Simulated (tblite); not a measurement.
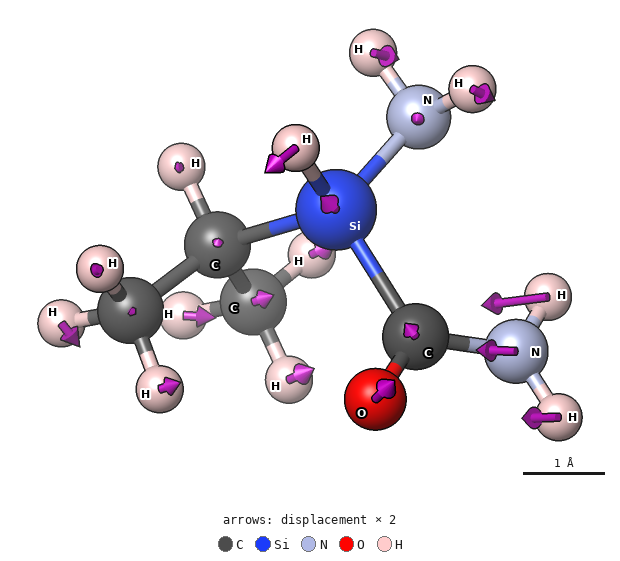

This is a relaxation of C₄H₁₂N₂OSi. The starting structure is drawn; purple arrows show the displacements, 2 times their true length. The two geometries are superimposed by the best rigid fit.

Style: ball-and-stick. Shown at a tilt.

The calculation used tblite, GFN2-xTB geometry optimisation, gas phase. 

> Which element moves most?

Hydrogen: up to 0.50 Å, against 0.31 Å for nitrogen.

> Describe the change and its energy.

An H atom moves most after the best rigid fit: 0.50 Å. By element the largest moves are H 0.50 Å, N 0.31 Å, O 0.27 Å, Si 0.19 Å, C 0.16 Å. Near-neighbour distances that change, for instance: H–Si 1.502 → 1.468 Å, C–N 1.376 → 1.352 Å, C–H 1.111 → 1.090 Å, H–N 1.017 → 1.004 Å. Bond angles that change, for instance: N–Si–H 102.6° → 117.2°, Si–N–H 108.1° → 117.8°, N–Si–C 110.8° → 105.0°. After 98 geometry steps the energy has fallen by 6.41 kcal/mol.

The GFN2-xTB geometry optimisation behind this (20 atoms in its input) took 0.48 s on one thread of AMD EPYC 9B45, with a peak memory of 0.18 GiB. The host was shared with other jobs.
